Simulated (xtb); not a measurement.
Frequency calculation of GaNH5Br

- system: GaNH5Br, multiplicity 3
- method: GFN0-xTB (xtb 6.7.1 later snapshot)

The geometry was optimised with GFN0-xTB.

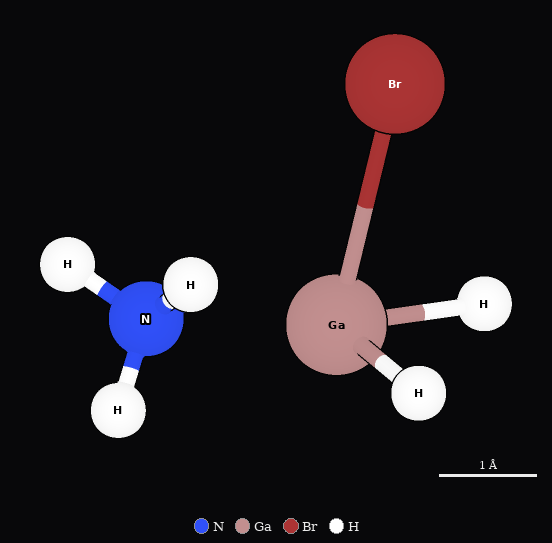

**Figure 1.** The structure (ball-and-stick view, seen at a tilt). Sticks mark near contacts. Bond lengths as drawn: Br–Ga 2.85 Å, Ga–H 1.75 to 1.77 Å and H–N 1.01 Å.

Input (coord):
```
$coord
     -1.830804464060      1.994511438236     -0.772841293188  n
      1.056753746152     -2.603853627122     -0.829363001576  ga
      4.586346407205      0.765830409266      1.469923466040  br
     -1.508020344713      2.818261953222      0.919956471990  h
     -3.675592901442      1.510817139377     -0.885582353783  h
     -1.427291244669      3.239633084491     -2.162904933202  h
      3.176610718235     -5.019603915798      0.117238608772  h
     -0.377983019448     -2.705558687149      2.143554137686  h
$end
```

Run on 1 thread of Arm Neoverse V2, 128 GiB of memory available, shared host.

Run as:
```bash
xtb --chrg 0 --uhf 2 --hess --pop --json --gfn0 -P 1 -- coord > coord.out 2> xtb.err
```

What the program printed:
```
* xtb version 6.7.1
   ID    Z sym.   atoms
    1    7 n      1
    2   31 ga     2
    3   35 br     3
    4    1 h      4-8

           -------------------------------------------------
          |                Calculation Setup                |
           -------------------------------------------------

          program call               : xtb --chrg 0 --uhf 2 --hess --pop --json --gfn0 -P 1 -- coord
          coordinate file            : coord
          omp threads                :                     1

molecular fragmentation (1/2 indicates fragments):
12211122
# atoms in fragment 1/2:     4     4
 fragment masses (1/2) :       17.03      151.64
CMA distance (Bohr)    :   5.761
constraining FC (au)   :  0.0500
########################################################################
[WARNING] Please study the warnings concerning your input carefully
-1- prog_main_parseArguments: The use of '--gfn0' is discouraged, please use '--gfn 0' next time
########################################################################

           -------------------------------------------------
          |                 G F N 0 - x T B                 |
           -------------------------------------------------

      * Hamiltonian:
        H0-scaling (s, p, d)           2.000000    2.486800    2.270000
        zeta-weighting                 1.000000
      * Dispersion:
        s8                             2.850000
        a1                             0.800000
        a2                             4.600000
        s9                             0.000000
      * Repulsion:
        kExp                           1.500000
        rExp                           1.000000
      * Coulomb:
        alpha                          0.000000
        third order                    atomic
        anisotropic                    false
      * Polar bond correction:
        rad-shift                      0.053700
        strength                      -0.012900
        en-exp                         3.484700
        en-scale                       0.509700

          ...................................................
          :                      SETUP                      :
          :.................................................:
          :  # basis functions                  34          :
          :  # atomic orbitals                  32          :
          :  # shells                           18          :
          :  # electrons                        20          :
          :  electronic temp.          300.0000000     K    :
          :  accuracy                    1.0000000          :
          :  -> integral cutoff          0.2500000E+02      :
          :  -> integral neglect         0.1000000E-07      :
          ...................................................
  Checking positiv definite overlap ...  done.

         #    Occupation            Energy/Eh            Energy/eV
      -------------------------------------------------------------
         1        2.0000           -0.7300909             -19.8668
       ...           ...                  ...                  ...
         5        2.0000           -0.5079171             -13.8211
         6        2.0000           -0.4714873             -12.8298
         7        2.0000           -0.4619590             -12.5705
         8        1.9972           -0.4288001             -11.6682
         9        1.5786           -0.4235097             -11.5243
        10        1.4242           -0.4229181             -11.5082
        11        1.0000           -0.3455801              -9.4037 (HOMO)
        12                         -0.2054864              -5.5916 (LUMO)
        13                         -0.1337321              -3.6390
        14                         -0.1128423              -3.0706
        15                         -0.1076875              -2.9303
        16                         -0.1043299              -2.8390
       ...                                ...                  ...
        32                          1.2733386              34.6493
      -------------------------------------------------------------
                  HL-Gap            0.1400937 Eh            3.8121 eV
             Fermi-level            0.0000000 Eh            0.0000 eV

 EHT (total)                   0 d,  0 h,  0 min,  0.001 sec
 EHT setup                      ...        0 min,  0.000 sec (  2.190%)
 Coordination number            ...        0 min,  0.000 sec (  1.376%)
 EEQ model density              ...        0 min,  0.000 sec (  1.024%)
 D4 Dispersion                  ...        0 min,  0.000 sec (  5.012%)
 Integral evaluation            ...        0 min,  0.000 sec ( 25.885%)
 Cholesky factorization         ...        0 min,  0.000 sec (  1.761%)
 Zeroth order Hamiltonian       ...        0 min,  0.000 sec ( 15.965%)
 Gradient calculation           ...        0 min,  0.001 sec ( 39.316%)

         :::::::::::::::::::::::::::::::::::::::::::::::::::::
         ::                     SUMMARY                     ::
         :::::::::::::::::::::::::::::::::::::::::::::::::::::
         :: total energy             -10.529005472464 Eh    ::
         :: gradient norm              0.000129188477 Eh/a0 ::
         :: HOMO-LUMO gap              3.812143023876 eV    ::
         ::.................................................::
         :: H0 energy                -10.437492944938 Eh    ::
         :: repulsion energy           0.063537588330 Eh    ::
         :: electrostat energy        -0.153542141219 Eh    ::
         :: -> Gsolv                   0.000000000000 Eh    ::
         ::    -> Gsasa                0.000000000000 Eh    ::
         ::    -> Gshift               0.000000000000 Eh    ::
         :: dispersion energy         -0.001507974638 Eh    ::
         :: short-range corr.          0.000000000000 Eh    ::
         :: add. restraining           0.000000000000 Eh    ::
         :: total charge              -0.000000000000 e     ::
         :::::::::::::::::::::::::::::::::::::::::::::::::::::

           -------------------------------------------------
          |                Numerical Hessian                |
           -------------------------------------------------
step length          :   0.00500
SCC accuracy         :   0.30000
Hessian scale factor :   1.00000
frozen atoms in %    :   0.00000    0
RMS gradient         :   0.00013
estimated CPU  time      0.00 min

writing file <hessian>, containing the non-mass-weighted Hessian matrix in atomic units (Eₕ/Bohr²).

 projected vibrational frequencies (cm⁻¹)
eigval :       -0.00    -0.00     0.00     0.00     0.00     0.00
eigval :       30.47    39.50    86.98   151.18   173.63   209.25
eigval :      227.89   277.99   352.30   688.83   973.30  1071.90
eigval :     1167.11  1450.74  1451.65  3404.69  3471.77  3477.38
           -------------------------------------------------
          |                Property Printout                |
           -------------------------------------------------

    * Orbital Energies and Occupations

         #    Occupation            Energy/Eh            Energy/eV
      -------------------------------------------------------------
         1        2.0000           -0.7300909             -19.8668
         2        2.0000           -0.6840429             -18.6138
         3        2.0000           -0.5633002             -15.3282
         4        2.0000           -0.5628669             -15.3164
         5        2.0000           -0.5079171             -13.8211
         6        2.0000           -0.4714873             -12.8298
         7        2.0000           -0.4619590             -12.5705
         8        1.9972           -0.4288001             -11.6682
         9        1.5786           -0.4235097             -11.5243
        10        1.4242           -0.4229181             -11.5082
        11        1.0000           -0.3455801              -9.4037 (HOMO)
        12                         -0.2054864              -5.5916 (LUMO)
        13                         -0.1337321              -3.6390
        14                         -0.1128423              -3.0706
        15                         -0.1076875              -2.9303
        16                         -0.1043299              -2.8390
        17                         -0.0810383              -2.2052
        18                         -0.0535650              -1.4576
        19                         -0.0454759              -1.2375
        20                         -0.0444208              -1.2088
        21                         -0.0409487              -1.1143
        22                         -0.0298413              -0.8120
       ...                                ...                  ...
        32                          1.2733386              34.6493
      -------------------------------------------------------------
                  HL-Gap            0.1400937 Eh            3.8121 eV
             Fermi-level            0.0000000 Eh            0.0000 eV

     #   Z          covCN         q      C6AA      α(0)
     1   7          2.605    -1.557    91.068    14.286
     2  31          2.108     0.576   238.528    33.823
     3  35          0.585    -0.308   186.557    22.021
     4   1          0.860     0.463     0.379     0.965
     5   1          0.860     0.436     0.419     1.014
     6   1          0.860     0.455     0.391     0.980
     7   1          0.732    -0.053     4.355     3.301
     8   1          0.767    -0.012     3.365     2.890

 Mol. C6AA /au·bohr⁶  :       1937.967552
 Mol. C8AA /au·bohr⁸  :     111578.596716
 Mol. α(0) /au        :         79.279495

Wiberg/Mayer (AO) data.
largest (>0.10) Wiberg bond orders for each atom

 ---------------------------------------------------------------------------
     #   Z sym  total        # sym  WBO       # sym  WBO       # sym  WBO
 ---------------------------------------------------------------------------
     1   7      3.123 --     6      0.977     5      0.976     4      0.976
                             2      0.186
     2  31      2.132 --     8      0.775     7      0.770     3      0.397
                             1      0.186
     3  35      0.422 --     2      0.397
     4   1      0.978 --     1      0.976
     5   1      0.978 --     1      0.976
     6   1      0.979 --     1      0.977
     7   1      0.786 --     2      0.770
     8   1      0.789 --     2      0.775
 ---------------------------------------------------------------------------

Topologies differ in total number of bonds
Writing topology from bond orders to xtbtopo.mol

 dipole moment from electron density (au)
     X       Y       Z
  -0.3894   3.0612  -1.6323  total (Debye):    8.873

           -------------------------------------------------
          |               Frequency Printout                |
           -------------------------------------------------
 projected vibrational frequencies (cm⁻¹)
eigval :       -0.00    -0.00     0.00     0.00     0.00     0.00
eigval :       30.47    39.50    86.98   151.18   173.63   209.25
eigval :      227.89   277.99   352.30   688.83   973.30  1071.90
eigval :     1167.11  1450.74  1451.65  3404.69  3471.77  3477.38
 reduced masses (amu)
    1:      3.59    2:     12.06    3:     25.67    4:     25.87    5:     11.82    6:     15.92
    7:      1.26    8:      2.44    9:     30.15   10:      5.32   11:      1.02   12:      1.11
   13:      1.13   14:      1.02   15:      1.04   16:      1.03   17:      1.18   18:      1.02
   19:      1.02   20:      1.07   21:      1.07   22:      1.02   23:      1.09   24:      1.09
 IR intensities (km·mol⁻¹)
    1:      0.18    2:      0.38    3:      0.12    4:      0.88    5:      1.01    6:      1.68
    7:      0.45    8:      0.14    9:      2.90   10:      0.71   11:     30.65   12:     79.97
   13:     62.75   14:      2.21   15:      5.36   16:      4.95   17:    114.70   18:      1.14
Molecule has no symmetry elements
It seems to be the C1 point group
   19:      1.53   20:     67.42   21:     68.71   22:     90.21   23:      0.80   24:      0.83
 Raman intensities (Ä⁴*amu⁻¹)
    1:      0.00    2:      0.00    3:      0.00    4:      0.00    5:      0.00    6:      0.00
    7:      0.00    8:      0.00    9:      0.00   10:      0.00   11:      0.00   12:      0.00
   13:      0.00   14:      0.00   15:      0.00   16:      0.00   17:      0.00   18:      0.00
   19:      0.00   20:      0.00   21:      0.00   22:      0.00   23:      0.00   24:      0.00
 output can be read by thermo (or use thermo option).
 writing <g98.out> molden fake output.
 recommended (thermochemical) frequency scaling factor: 1.0
           -------------------------------------------------
          |             Thermodynamic Functions             |
           -------------------------------------------------

c1  symmetry found (for desy threshold:  0.10E+00) used in thermo

          ...................................................
          :                      SETUP                      :
          :.................................................:
          :  # frequencies                          18      :
          :  # imaginary freq.                       0      :
          :  linear?                             false      :
          :  only rotor calc.                    false      :
          :  symmetry                               c1      :
          :  rotational number                       1      :
          :  scaling factor                  1.0000000      :
          :  rotor cutoff                   50.0000000 cm⁻¹ :
          :  imag. cutoff                  -20.0000000 cm⁻¹ :
          :.................................................:

    mode    ω/cm⁻¹     T·S(HO)/kcal·mol⁻¹    T·S(FR)/kcal·mol⁻¹   T·S(vib)
   ------------------------------------------------------------------------
       1     30.47    -1.72884 ( 12.12%)    -1.20274 ( 87.88%)    -1.26650
       2     39.50    -1.57546 ( 28.03%)    -1.12599 ( 71.97%)    -1.25196
       3     86.98    -1.11116 ( 90.16%)    -0.89235 (  9.84%)    -1.08962
       4    151.18    -0.79230 ( 98.82%)    -0.72867 (  1.18%)    -0.79154
       5    173.63    -0.71433 ( 99.32%)    -0.68767 (  0.68%)    -0.71415
       6    209.25    -0.61128 ( 99.68%)    -0.63241 (  0.32%)    -0.61135
       7    227.89    -0.56514 ( 99.77%)    -0.60713 (  0.23%)    -0.56524
       8    277.99    -0.46094 ( 99.90%)    -0.54827 (  0.10%)    -0.46103
   ------------------------------------------------------------------------

   temp. (K)  partition function   enthalpy   heat capacity  entropy
                                   cal/mol     cal/K/mol   cal/K/mol   J/K/mol
 298.15  VIB  0.173E+04             3656.368     16.879     24.370
         ROT  0.337E+06              888.727      2.981     28.273
         INT  0.583E+09             4545.096     19.860     52.643
         TR   0.670E+26             1481.212      4.968     41.276
         TOT                        6026.3081    24.8280    93.9192   392.9580

       T/K    H(0)-H(T)+PV         H(T)/Eh          T*S/Eh         G(T)/Eh
   ------------------------------------------------------------------------
    298.15    0.960353E-02    0.522201E-01    0.446241E-01    0.759610E-02
   ------------------------------------------------------------------------

         :::::::::::::::::::::::::::::::::::::::::::::::::::::
         ::                  THERMODYNAMIC                  ::
         :::::::::::::::::::::::::::::::::::::::::::::::::::::
         :: total free energy         -10.521409374255 Eh   ::
         ::.................................................::
         :: total energy              -10.529005472464 Eh   ::
         :: zero point energy           0.042616616127 Eh   ::
         :: G(RRHO) w/o ZPVE           -0.035020517918 Eh   ::
         :: G(RRHO) contrib.            0.007596098209 Eh   ::
         :::::::::::::::::::::::::::::::::::::::::::::::::::::

           -------------------------------------------------
          | TOTAL ENERGY              -10.529005472464 Eh   |
          | TOTAL ENTHALPY            -10.476785323053 Eh   |
          | TOTAL FREE ENERGY         -10.521409374255 Eh   |
          | GRADIENT NORM               0.000129188477 Eh/α |
          | HOMO-LUMO GAP               3.812143023876 eV   |
           -------------------------------------------------

------------------------------------------------------------------------
------------------------------------------------------------------------
 total:
 *  cpu-time:     0 d,  0 h,  0 min,  0.065 sec
 * ratio c/w:     1.000 speedup
 SCF:
 *  cpu-time:     0 d,  0 h,  0 min,  0.002 sec
 * ratio c/w:     1.000 speedup
 analytical hessian:
 *  cpu-time:     0 d,  0 h,  0 min,  0.057 sec
 * ratio c/w:     1.000 speedup
```

File vibspectrum:
```
$vibrational spectrum
#  mode     symmetry     wave number   IR intensity    selection rules
#                         cm**(-1)      (km*mol⁻¹)        IR
     1                      -0.00         0.00000          -
     2                      -0.00         0.00000          -
     3                       0.00         0.00000          -
     4                       0.00         0.00000          -
     5                       0.00         0.00000          -
     6                       0.00         0.00000          -
     7        a             30.47         0.44600         YES
     8        a             39.50         0.13876         YES
     9        a             86.98         2.89791         YES
    10        a            151.18         0.70916         YES
    11        a            173.63        30.64978         YES
    12        a            209.25        79.97493         YES
    13        a            227.89        62.74611         YES
    14        a            277.99         2.21057         YES
    15        a            352.30         5.35828         YES
    16        a            688.83         4.95069         YES
    17        a            973.30       114.69826         YES
    18        a           1071.90         1.13995         YES
    19        a           1167.11         1.53208         YES
    20        a           1450.74        67.41826         YES
    21        a           1451.65        68.71354         YES
    22        a           3404.69        90.21276         YES
    23        a           3471.77         0.80427         YES
    24        a           3477.38         0.82893         YES
$end
```

Standard error:
```
normal termination of xtb
```

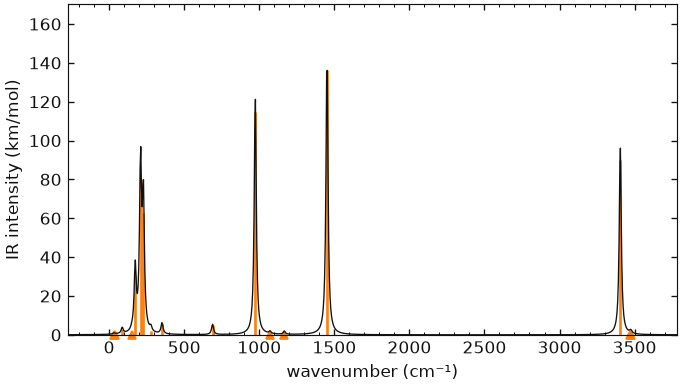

**Figure 2.** Harmonic infrared spectrum, unscaled: sticks (degenerate modes added up, dark ones marked on the axis) with a Lorentzian envelope of 16 cm⁻¹ full width, scaled to the tallest stick. 18 modes from 30 to 3477 cm⁻¹, none imaginary. The strongest line is at 1451 cm⁻¹ (136 km/mol).

Results in brief:

| quantity | value |
| --- | --- |
| outcome | converged |
| electrons treated | 20 |
| total energy | −10.529005 hartree |
| dispersion energy | −0.001508 hartree |
| basis functions | 34 |
| zero-point energy | 0.042617 hartree |
| dipole moment | 8.87 D |
| wavenumbers, lowest and highest | 30 and 3477 cm⁻¹ |
| peak memory | 0.085 GiB |
